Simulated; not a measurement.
**Y2C(OH)2 MXene bilayer (AA) in a perpendicular field**

Wanted: the out-of-plane response of the Y2C(OH)2 MXene bilayer (AA). A positive field points along +c.

Program: an electronic-structure code. Level of theory: plane-wave DFT, PBEsol-D3(BJ), built-in PAW, in the first sound run; inputs show where later runs differ. Results are calculated unless marked as measured.

### 1. The starting structure

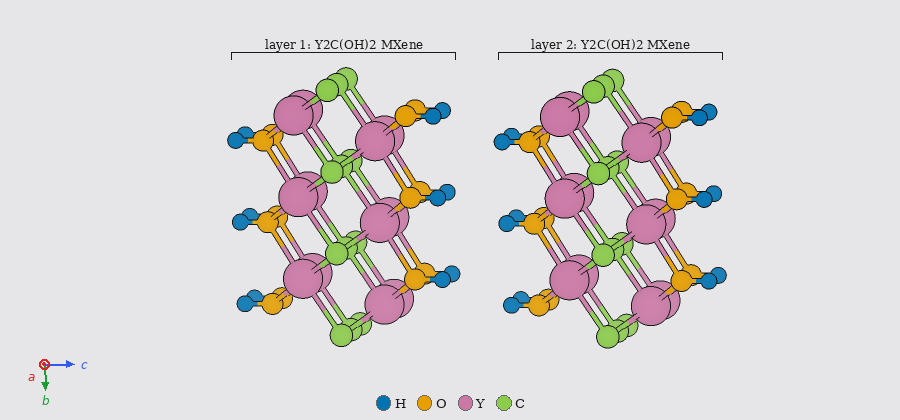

The starting structure, seen from the side, with the c axis across the page (hydrogen blue, oxygen orange, yttrium pink, carbon green). 2×3×1 cells are drawn. Some periodic images of atoms are drawn too.

The cell holds 14 atoms: 4 H, 4 O, 4 Y and 2 C. Cell: a = 3.478 Å, b = 3.478 Å, c = 64.445 Å, α = 90.0°, β = 90.0°, γ = 120.0°. Regions: layer 1: Y2C(OH)2 MXene, 7 atoms (2 H, 2 O, 2 Y and 1 C); layer 2: Y2C(OH)2 MXene, 7 atoms (2 H, 2 O, 2 Y and 1 C). Vacuum lies along c.

Structure file:

```xyz
14
Lattice="3.4778 0.0000 0.0000 -1.7389 3.0118 0.0000 0.0000 0.0000 64.4453" Properties=species:S:1:pos:R:3
H     0.0000    2.0079   23.8500
O     0.0000    2.0079   24.8300
Y     1.7389    1.0039   26.0891
C     0.0000    0.0000   27.4613
Y     0.0000    2.0079   28.8335
O     1.7389    1.0039   30.0926
H     1.7389    1.0039   31.0726
H     0.0000    2.0079   33.3726
O     0.0000    2.0079   34.3526
Y     1.7389    1.0039   35.6117
C     0.0000    0.0000   36.9839
Y     0.0000    2.0079   38.3562
O     1.7389    1.0039   39.6153
H     1.7389    1.0039   40.5953
```

### 2. Relaxing the slab

The starting cell is a guess, so the in-plane lattice and the atoms are relaxed first, with the slab cut off from its images along the normal.

The input, input.yaml:

```yaml
crystal:
  lattice:
    - [3.47776, 0.0, 0.0]
    - [-1.73888, 3.0118285083, 0.0]
    - [0.0, 0.0, 64.4452659071]
  atoms:
    - { symbol: H, position: [0.3333333333, 0.6666666667, 0.3700814895] }
    - { symbol: O, position: [0.3333333333, 0.6666666667, 0.3852881922] }
    - { symbol: "Y", position: [0.6666666667, 0.3333333333, 0.4048254696] }
    - { symbol: C, position: [0.0, 0.0, 0.4261184447] }
    - { symbol: "Y", position: [0.3333333333, 0.6666666667, 0.4474114198] }
    - { symbol: O, position: [0.6666666667, 0.3333333333, 0.4669486971] }
    - { symbol: H, position: [0.6666666667, 0.3333333333, 0.4821553999] }
    - { symbol: H, position: [0.3333333333, 0.6666666667, 0.5178446001] }
    - { symbol: O, position: [0.3333333333, 0.6666666667, 0.5330513029] }
    - { symbol: "Y", position: [0.6666666667, 0.3333333333, 0.5525885802] }
    - { symbol: C, position: [0.0, 0.0, 0.5738815553] }
    - { symbol: "Y", position: [0.3333333333, 0.6666666667, 0.5951745304] }
    - { symbol: O, position: [0.6666666667, 0.3333333333, 0.6147118078] }
    - { symbol: H, position: [0.6666666667, 0.3333333333, 0.6299185105] }
  periodic: [true, true, false]
kpoints:
  mp_grid: { grid: [12, 12, 1] }
hamiltonian:
  xc: pbesol
  dispersion: d3bj
scf:
  occupations: { method: fermi_dirac, width: 0.05 }
  convergence: { dr2_threshold: 1.0e-09 }
relax:
  f_tol: 0.004
  max_steps: 90
  cell: {}
output:
  write_potential: true
  write_density: true
  volumetric_format: npy
```

Started as:

```sh
$ dft run input.yaml --threads 4 --pin off --max-ram 12288MiB --backend cpu --events-out ev --progress --plain --runs-dir out
```

Numbers of over 12 decimals in the logs are rounded to 6 here.

What it wrote:

```text
Warning: relax.cell: scf.convergence.dr2_threshold = 1e-9 eV is looser than the 1.95719544051e-10 eV advised for a relaxation that steers and ends on the stress (1e-10 eV for each atom of the cell: 14, times the square of relax.cell.stress_2d_tol = 0.05 N/m over 26.7 Å (the atoms' height at the walk's start and 5 Å past either face), 1.869e-2 GPa, over a crystal's default 0.05). What an SCF threshold leaves in a stress goes as its square root, and in the free energy as the threshold itself, and one threshold admits the most on a small cell: [figures from the program's tests cut] Set scf.convergence.dr2_threshold to 1.95719544051e-10 eV or tighter. [rest of the remark cut]
Engine: dft, aarch64-unknown-linux-gnu
Pseudopotentials: kind: paw
Pseudopotential: H, paw, valence charge 1, recommended cutoff 420 eV (normal), H.paw
Pseudopotential: O, paw, valence charge 6, recommended cutoff 420 eV (normal), O.paw
Pseudopotential: Y, paw, valence charge 11, recommended cutoff 420 eV (normal), Y.paw
Pseudopotential: C, paw, valence charge 4, recommended cutoff 420 eV (normal), C.paw
Functional definition: PBEsol
  exchange = pbesol_x
  correlation = pbesol_c
Crystal: 14 atoms, lattice volume = 675.027 Å³
Basis set: ecut = 420 eV, 13157 PW (Γ), exchange–correlation on 48×48×864 points (8 copies of the dense FFT grid, shifted against one another)
Bands: 54, of which v1, the nominal top of the filled ones, is band 40 counted from 1 (39 counted from 0)
Symmetry: 12 space group operations
Space group: P-3m1 (ITA 164), of the structure as read, at distance tolerance 8.8e-5 Å
k-points: 19 of 144
Non-local potential: H, projectors of the file, l = 0: 2, l = 1: 1
Non-local potential: O, projectors of the file, l = 0: 2, l = 1: 2, l = 2: 1
Non-local potential: Y, projectors of the file, l = 0: 3, l = 1: 2, l = 2: 2, l = 3: 1
Non-local potential: C, projectors of the file, l = 0: 2, l = 1: 2, l = 2: 1
PAW form: soft (Blöchl's): semilocal exchange-correlation on the pseudo side does not see the compensation charge
PAW frozen core: O, regenerated for the run's functional, and the local potential with it (the file was generated under x = pbe(κ = 0.804, μ = 0.219515), c = pbe(β = 0.066725))
PAW frozen core: Y, regenerated for the run's functional, and the local potential with it (the file was generated under x = pbe(κ = 0.804, μ = 0.219515), c = pbe(β = 0.066725))
PAW frozen core: C, regenerated for the run's functional, and the local potential with it (the file was generated under x = pbe(κ = 0.804, μ = 0.219515), c = pbe(β = 0.066725))
PAW one-centre angular grid: H, 110 points (default); XC on 64 Gauss nodes
PAW one-centre angular grid: O, 110 points (default); XC on 64 Gauss nodes
PAW one-centre angular grid: Y, 590 points (default); XC on 64 Gauss nodes
PAW one-centre angular grid: C, 110 points (default); XC on 64 Gauss nodes
Initial density: superposition of atomic densities (neutral atoms: chi_scale 0, normalization atom), corrected by the library's trained network
Initial wavefunctions: pseudopotential atomic-orbital guess
Functional: x = pbesol(κ = 0.804, μ = 0.123457), c = pbesol(β = 0.046)
SCF iter   1: F=—  HF=-17991.958071 eV  |F-HF|=—  |Δ(HF+E_count)|=         —  Δρ=5.51e-3  dr2=2.80e-1  ethr=1.77e-3  ⟨swp⟩=17.6  Hψ=8053  notcnv=0  defer=41
preconditioner: auto → LDOS  [insulator: Δε(μ)=0.218 eV  Ē_g=15.283 eV  σ=0.050 eV  W_gap=0.68  n_scr=38 (ndim 8)  ℏωp=12.1 eV  f_vac=0.713  D(μ)=0.17/eV (n_scr^D=4)  ε∞_Penn≈1.6  β→1.0]
SCF iter   2: F=—  HF=-17992.030879 eV  |F-HF|=—  |Δ(HF+E_count)|=   7.28e-2  Δρ=9.04e-3  dr2=5.06e-1  ethr=3.49e-4  ⟨swp⟩=5.2  Hψ=2595  notcnv=0  defer=117
SCF iter   3: F=—  HF=-17991.899479 eV  |F-HF|=—  |Δ(HF+E_count)|=   1.31e-1  Δρ=1.95e-3  dr2=2.64e-2  ethr=3.49e-4  ⟨swp⟩=3.3  Hψ=1808  notcnv=0  defer=117
SCF iter   4: F=—  HF=-17991.895222 eV  |F-HF|=—  |Δ(HF+E_count)|=   4.26e-3  Δρ=5.43e-4  dr2=9.21e-3  ethr=3.30e-5  ⟨swp⟩=3.7  Hψ=2276  notcnv=0  defer=116
SCF iter   5: F=—  HF=-17991.894423 eV  |F-HF|=—  |Δ(HF+E_count)|=   7.99e-4  Δρ=1.81e-4  dr2=2.26e-3  ethr=1.15e-5  ⟨swp⟩=2.5  Hψ=1453  notcnv=0  defer=116
SCF iter   6: F=—  HF=-17991.894249 eV  |F-HF|=—  |Δ(HF+E_count)|=   1.75e-4  Δρ=8.69e-5  dr2=1.16e-4  ethr=2.82e-6  ⟨swp⟩=2.5  Hψ=1223  notcnv=0  defer=116
SCF iter   7: F=—  HF=-17991.894291 eV  |F-HF|=—  |Δ(HF+E_count)|=   4.24e-5  Δρ=4.14e-5  dr2=2.65e-5  ethr=1.45e-7  ⟨swp⟩=3.4  Hψ=1964  notcnv=0  defer=116
SCF iter   8: F=—  HF=-17991.894265 eV  |F-HF|=—  |Δ(HF+E_count)|=   2.60e-5  Δρ=1.43e-5  dr2=4.37e-6  ethr=3.32e-8  ⟨swp⟩=2.7  Hψ=1388  notcnv=0  defer=115
SCF iter   9: F=—  HF=-17991.894577 eV  |F-HF|=—  |Δ(HF+E_count)|=   3.12e-4  Δρ=7.63e-6  dr2=1.28e-6  ethr=5.46e-9  ⟨swp⟩=3.5  Hψ=1884  notcnv=0  defer=115
SCF iter  10: F=—  HF=-17991.894577 eV  |F-HF|=—  |Δ(HF+E_count)|=   1.89e-7  Δρ=5.11e-6  dr2=2.74e-7  ethr=1.59e-9  ⟨swp⟩=2.5  Hψ=1493  notcnv=0  defer=114
SCF iter  11: F=—  HF=-17991.894577 eV  |F-HF|=—  |Δ(HF+E_count)|=   8.19e-9  Δρ=9.74e-7  dr2=2.71e-8  ethr=3.43e-10  ⟨swp⟩=2.7  Hψ=1424  notcnv=0  defer=114
SCF iter  12: F=—  HF=-17991.894577 eV  |F-HF|=—  |Δ(HF+E_count)|=   7.72e-9  Δρ=2.44e-7  dr2=1.02e-9  ethr=3.39e-11  ⟨swp⟩=3.0  Hψ=1569  notcnv=0  defer=114
SCF iter  13: F=-17991.894577 eV  HF=-17991.894577 eV  |F-HF|=6.37e-10  |Δ(HF+E_count)|=  7.75e-10  Δρ=1.01e-7  dr2=1.64e-10  ethr=1.25e-12  ⟨swp⟩=9.9  Hψ=6516  notcnv=0
SCF 1 converged in 13 iterations: F = -17991.894577 eV  dr2 = 1.64e-10
  greatest PAW one-centre occupation: 0.993 electrons in one spin orbital (limit 2), on the Y atom at site 9 (counted from 0), in its partial waves of l = 0
relax step   1: F+E_penalty+E_count = -17991.89457703 eV  Δ(F+E_penalty+E_count) = +0.000e0 eV  max|allowed force component| = 7.476e-1 eV/Å  Δτ_max = 0.0000 Å  P = +6.905 N/m  Ω = 675.027 Å³  fix = [c, alpha, beta]  reactions: c +0.000 N/m  (13 SCF iters, accepted)
Crystal: 14 atoms, lattice volume = 701.609 Å³
Basis set: ecut = 420 eV, 13577 PW (Γ), exchange–correlation on 48×48×864 points (8 copies of the dense FFT grid, shifted against one another)
Initial density: handed on by an earlier stage of this run
Initial wavefunctions: those handed on with the density
SCF iter   1: F=—  HF=-17992.381038 eV  |F-HF|=—  |Δ(HF+E_count)|=         —  Δρ=1.79e-2  dr2=3.75e0  ethr=3.10e-3  ⟨swp⟩=7.2  Hψ=4203  notcnv=0  defer=14
preconditioner: auto → LDOS  [metal: Δε(μ)=0.031 eV  Ē_g=14.944 eV  σ=0.050 eV  W_gap=0.15  n_scr=38 (ndim 8)  ℏωp=11.9 eV  f_vac=0.727  D(μ)=3.66/eV (n_scr^D=18)  β→1.0]
[...]
iter 1 solved again at ethr=5.03e-7 eV; its pass at ethr=3.10e-3 eV (dr2=4.02e-4 eV) is discarded
SCF iter   1: F=—  HF=-17992.212119 eV  |F-HF|=—  |Δ(HF+E_count)|=         —  Δρ=1.42e-5  dr2=1.37e-6  ethr=5.03e-7  ⟨swp⟩=7.4  Hψ=12477  notcnv=0  defer=14
preconditioner: auto → Resta (q_TF=auto, 1.905 Å⁻¹)  ε∞=1.6  [insulator: Δε(μ)=0.475 eV  Ē_g=15.140 eV  σ=0.050 eV  W_gap=0.98  n_scr=38 (ndim 8)  ℏωp=12.0 eV  f_vac=0.741  D(μ)=0.03/eV (n_scr^D=0)  ε∞_Penn≈1.6  vacuum switching on, ρ_ref=1.7e-2 e/Å³]
SCF iter   2: F=—  HF=-17992.212711 eV  |F-HF|=—  |Δ(HF+E_count)|=   5.92e-4  Δρ=9.12e-6  dr2=3.68e-6  ethr=1.71e-9  ⟨swp⟩=4.3  Hψ=2785  notcnv=0  defer=7
SCF iter   3: F=—  HF=-17992.212744 eV  |F-HF|=—  |Δ(HF+E_count)|=   3.37e-5  Δρ=5.85e-6  dr2=2.71e-7  ethr=1.71e-9  ⟨swp⟩=2.9  Hψ=1454  notcnv=0  defer=7
SCF iter   4: F=—  HF=-17992.212764 eV  |F-HF|=—  |Δ(HF+E_count)|=   1.98e-5  Δρ=4.63e-6  dr2=9.93e-8  ethr=3.39e-10  ⟨swp⟩=2.9  Hψ=1400  notcnv=0  defer=7
SCF iter   5: F=—  HF=-17992.212809 eV  |F-HF|=—  |Δ(HF+E_count)|=   4.46e-5  Δρ=2.67e-6  dr2=6.97e-8  ethr=1.24e-10  ⟨swp⟩=3.2  Hψ=1523  notcnv=0  defer=7
SCF iter   6: F=—  HF=-17992.212833 eV  |F-HF|=—  |Δ(HF+E_count)|=   2.39e-5  Δρ=1.28e-6  dr2=1.74e-8  ethr=8.71e-11  ⟨swp⟩=3.0  Hψ=1455  notcnv=0  defer=7
iter 7 met the thresholds in force, and the SCF goes on: an eigenvalue changes by 6.27 meV, over its tolerance of 1.22 meV (output.eigenvalues, Limitations)
SCF iter   7: F=-17992.212846 eV  HF=-17992.212845 eV  |F-HF|=1.13e-6  |Δ(HF+E_count)|=   1.22e-5  Δρ=3.17e-7  dr2=6.46e-10  ethr=1.25e-12  ⟨swp⟩=29.9  Hψ=10948  notcnv=0
iter 8 met the thresholds in force, and the SCF goes on: an eigenvalue changes by 2.78 meV, over its tolerance of 1.11 meV (output.eigenvalues, Limitations)
SCF iter   8: F=-17992.212846 eV  HF=-17992.212846 eV  |F-HF|=1.79e-8  |Δ(HF+E_count)|=   1.11e-6  Δρ=1.01e-7  dr2=1.26e-10  ethr=1.00e-12  ⟨swp⟩=18.1  Hψ=7565  notcnv=0
Mixer restart at iter 8: flushing history
SCF iter   9: F=-17992.212846 eV  HF=-17992.212846 eV  |F-HF|=2.79e-9  |Δ(HF+E_count)|=   1.81e-8  Δρ=2.43e-7  dr2=3.29e-9  ethr=1.00e-12  ⟨swp⟩=2.6  Hψ=1736  notcnv=0  κ⁻¹=1.0e0(r=1)
SCF iter  10: F=-17992.212846 eV  HF=-17992.212846 eV  |F-HF|=2.29e-10  |Δ(HF+E_count)|=  3.67e-10  Δρ=1.06e-7  dr2=4.31e-10  ethr=1.00e-12  ⟨swp⟩=12.5  Hψ=6837  notcnv=0
SCF 12 converged in 10 iterations: F = -17992.212846 eV  dr2 = 4.31e-10
relax step  12: F+E_penalty+E_count = -17992.21284600 eV  Δ(F+E_penalty+E_count) = -5.730e-4 eV  max|allowed force component| = 1.754e-3 eV/Å  Δτ_max = 0.0000 Å  P = -0.004 N/m  Ω = 691.264 Å³  fix = [c, alpha, beta]  reactions: c -0.000 N/m  stress off target by 4.14e-3 N/m on what of the cell is left free  SCF on the basis re-selected at this cell (its energy is not comparable with the rows above)  (10 SCF iters)
basis re-selected at this cell: Δ(F+E_penalty+E_count) = -5.730e-4 eV, ΔP = +0.005 N/m vs the last step (what re-selecting the basis moved, of the pressure what is left beyond the Pulay correction that the steps carried, after the strain that the cell walked since its last selection, with what the two solves' SCF thresholds leave and, on support functions, any second-order correction that the steps lacked; it is no m [...]
WARN: The output density's exchange-correlation potential varies sharply where the density is thin. Do not read a vacuum level from v_tot or v_xc, or from such a field of the output density. On a cell that repeats whose density bears no net charge and no dipole along the vacuum's axis use v_es (v_loc + v_h of the components); under efield.dipole_correction with no amplitude use v_es + v_field, which holds any externa [...]
SCF converged after 10 iterations
an eigenvalue changed by more than its tolerance at an iteration that met the thresholds in force, so the SCF went on 2 times, its first undamped step at iteration 8: the last check found none over its tolerance
Free energy (F): -17992.212846 eV
Harris-Foulkes:  -17992.212846 eV  (|F-HF|=2.29e-10)
Internal energy: -17992.212378 eV  (E = F + TS)
E sigma→0 (E₀):  -17992.212612 eV
Entropy (-TS):   -0.000468 eV (-0.033 meV/atom)
Fermi energy:    -1.233474 eV
--- Per-component energies (eV) ---
  E_band       = -1302.094343
  E_kinetic    = 2161.332081
  E_local      = -597179.543028  (includes V_loc(G=0)·N_el)
  E_nonlocal   = 459.002340
  E_hartree    = 297486.940089
  E_xc         = -1115.104641
  E_vxc        = -1339.210626  (∫ρ·V_xc dr)
  E_paw        = -11896.137112  (= ΣΔE_a)
  E_vpaw       = -377.564222  (= ΣTr[D̂ρ^β])
  E_aug_tail   = 0.005050  (compensation charges beyond the density's cutoff)
  E_ewald      = 292092.485239
  E_disp       = -1.970840  (pairwise vdW)
  E_core_change = 0.778444  (= ΣΔE_core)
  E_smearing   = -0.000468  (= −TS)
  E_closure    = -0.000000  (closes the sum)
  Σ components = -17992.212846   (vs F -17992.212846, Δ=0.00e0)
--- Forces (eV/Å), atoms counted from 1 ---
  atom   1  H      0.00000000     0.00000000     0.00062136
  atom   2  O      0.00000000     0.00000000    -0.00004993
  atom   3  Y      0.00000000     0.00000000    -0.00013585
  atom   4  C      0.00000000     0.00000000     0.00023702
  atom   5  Y     -0.00000000    -0.00000000     0.00025102
  atom   6  O     -0.00000000    -0.00000000    -0.00175417
  atom   7  H      0.00000000    -0.00000000     0.00088237
  atom   8  H      0.00000000     0.00000000    -0.00088237
  atom   9  O      0.00000000     0.00000000     0.00175417
  atom  10  Y      0.00000000     0.00000000    -0.00025102
  atom  11  C     -0.00000000    -0.00000000    -0.00023702
  atom  12  Y     -0.00000000    -0.00000000     0.00013585
  atom  13  O     -0.00000000    -0.00000000     0.00004993
  atom  14  H     -0.00000000    -0.00000000    -0.00062136
  max |Σ_I F_I| component: 8.53e-18 eV/Å
--- 2D stress c σ (N/m, compression-positive) ---
       -0.004139      -0.000000      -0.000000
       -0.000000      -0.004139       0.000000
       -0.000000       0.000000      -0.000000
  P = ½ c Tr σ = -0.0041 N/m
--- Band table (eV; the first three rows and the last of 19) ---
  k-point 0: bands = [... 36 lower, -1.5281, -1.5281, -1.5170, -1.5170, -1.0288, -1.0195, -0.0153, 0.0404, ... 10 higher]
  k-point 1: bands = [... 36 lower, -1.8222, -1.7711, -1.5614, -1.5489, -0.8979, -0.8930, 0.1270, 0.1533, ... 10 higher]
  k-point 2: bands = [... 36 lower, -2.3268, -2.2424, -1.6261, -1.6143, -0.6035, -0.5981, 0.3879, 0.4876, ... 10 higher]
  k-point 18: bands = [... 36 lower, -2.8021, -2.8021, -2.1622, -2.1604, 1.7496, 1.7703, 1.8676, 1.8676, ... 10 higher]
  the weakly bound empty levels are not read free of the cell's end (no_gap_told)
--- Relaxed structure (10 steps of the walk, 10 accepted, 2 SCFs on fresh bases) ---
  F+E_penalty+E_count = -17992.21284600 eV   max|allowed force component| = 1.754e-3 eV/Å   (the final SCF, on the basis selected at the relaxed cell)
  cell:  # Å, volume = 691.2639 Å³
    - [3.519339, 0.0, 0]
    - [-1.759670, 3.047837, 0]
    - [0, 0, 64.4452659071]
  atoms:
    - { symbol: H, position: [0.333333, 0.666667, 0.382156] }
    - { symbol: O, position: [0.333333, 0.666667, 0.397206] }
    - { symbol: Y, position: [0.666667, 0.333333, 0.417130] }
    - { symbol: C, position: [0, 0, 0.438337] }
    - { symbol: Y, position: [0.333333, 0.666667, 0.459498] }
    - { symbol: O, position: [0.666667, 0.333333, 0.479573] }
    - { symbol: H, position: [0.666667, 0.333333, 0.494692] }
    - { symbol: H, position: [0.333333, 0.666667, 0.505308] }
    - { symbol: O, position: [0.333333, 0.666667, 0.520427] }
    - { symbol: Y, position: [0.666667, 0.333333, 0.540502] }
    - { symbol: C, position: [0, 0, 0.561663] }
    - { symbol: Y, position: [0.333333, 0.666667, 0.582870] }
    - { symbol: O, position: [0.666667, 0.333333, 0.602794] }
    - { symbol: H, position: [0.666667, 0.333333, 0.617844] }
```

Wall time 3.5 min (4 threads of Arm Neoverse V2, shared host); peak memory 1.6 GiB.

Relaxation path:

```csv
step,energy less that of the first step (eV),largest force component (eV/Å),volume (Å³)
1,0.0000,0.7476,675.03
2,-0.0768,0.1903,701.61
3,-0.1416,0.1282,697.97
4,-0.1926,0.3469,684.54
5,-0.2697,0.0700,689.55
6,-0.3023,0.1125,688.60
7,-0.3054,0.0501,690.61
8,-0.3057,0.0197,690.41
9,-0.3057,0.0032,690.48
10*,-0.3182,0.0032,690.48
11,-0.3177,0.0018,691.26
12*,-0.3183,0.0018,691.26
```

Relaxation steps marked * repeat the geometry before them on a plane-wave basis chosen anew for their cell, so energy and pressure can jump there.

The run keeps the 12 symmetry operations that it works with, so distortions that break them were not tested.

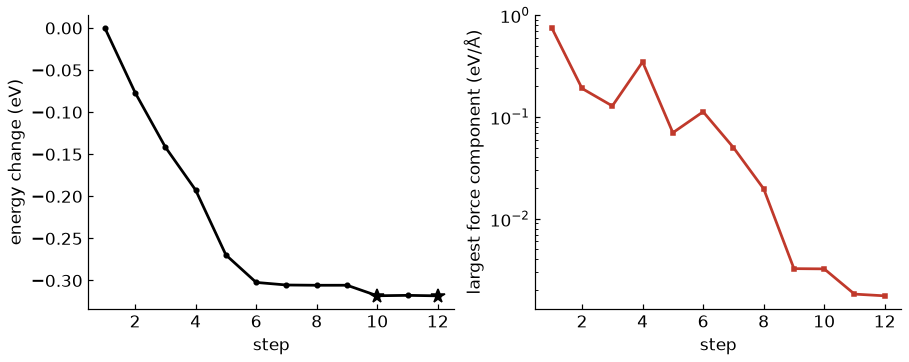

Energy and largest force along the relaxation. Stars mark steps on a basis chosen anew.

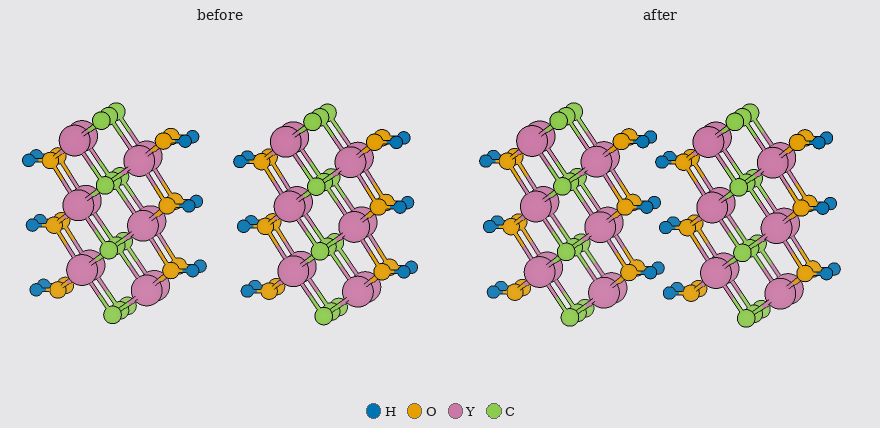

Before and after, at one scale.

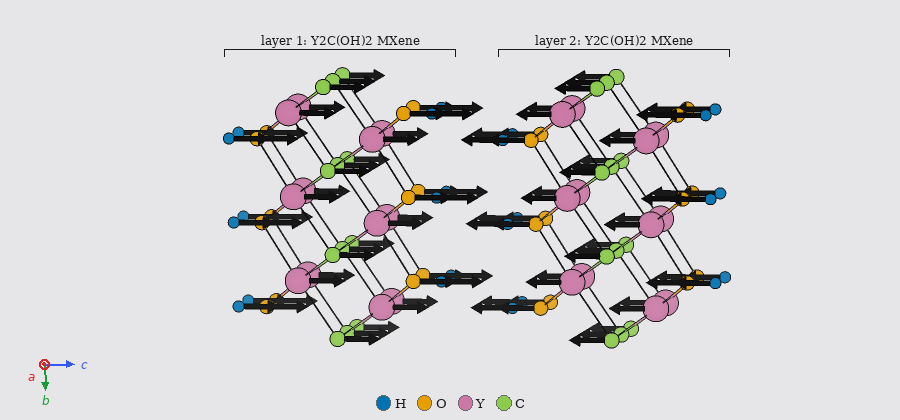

Displacements in the relaxation, exaggerated, measured against the changing cell; the longest in the cell stands for 0.81 Å. 2×3×1 cells are drawn. Some periodic images of atoms are drawn too.

```csv
cell as run,before,after,change
a (Å),3.478,3.519,+1.2 %
b (Å),3.478,3.519,+1.2 %
```

The atoms that moved most (Å, along periodic axes as changes of fractional coordinates times the final cell, across vacuum about the mean position):

```csv
atom,dx,dy,dz,length
O9,0.000,0.000,-0.814,0.814
O6,0.000,0.000,0.814,0.814
H7,0.000,0.000,0.808,0.808
H8,0.000,0.000,-0.808,0.808
Y12,0.000,0.000,-0.793,0.793
Y3,0.000,0.000,0.793,0.793
C11,0.000,0.000,-0.787,0.787
C4,0.000,0.000,0.787,0.787
```

The relaxed structure:

```xyz
14
Lattice="3.5193 0.0000 0.0000 -1.7597 3.0478 0.0000 0.0000 0.0000 64.4453" Properties=species:S:1:pos:R:3
H     0.0000    2.0319   24.6281
O     0.0000    2.0319   25.5980
Y     1.7597    1.0159   26.8820
C     0.0000    0.0000   28.2488
Y     0.0000    2.0319   29.6125
O     1.7597    1.0159   30.9062
H     1.7597    1.0159   31.8806
H     0.0000    2.0319   32.5647
O     0.0000    2.0319   33.5390
Y     1.7597    1.0159   34.8328
C     0.0000    0.0000   36.1965
Y     0.0000    2.0319   37.5632
O     1.7597    1.0159   38.8472
H     1.7597    1.0159   39.8171
```

This step gave:

```yaml
energy_at_zero_smearing: -17992.2126 eV
```

The lattice constant a goes from 3.478 to 3.519 Å.

[end of part 1 of 4]

[Logs are printed without paths, hosts, clocks, repeated set-up lines and the standing remarks that a program may print on its own settings, such as how far it seeks lower states.]

[Hosts, paths, dates, database ids (printed as entryN), source tags and the programs' standing remarks are cut or masked in the printed files.]

[Maps of the electrostatic potential energy from the program leave out the sawtooth potential of an applied field or a dipole correction, so their vacuum need not be flat; planar profiles and work functions include it.]
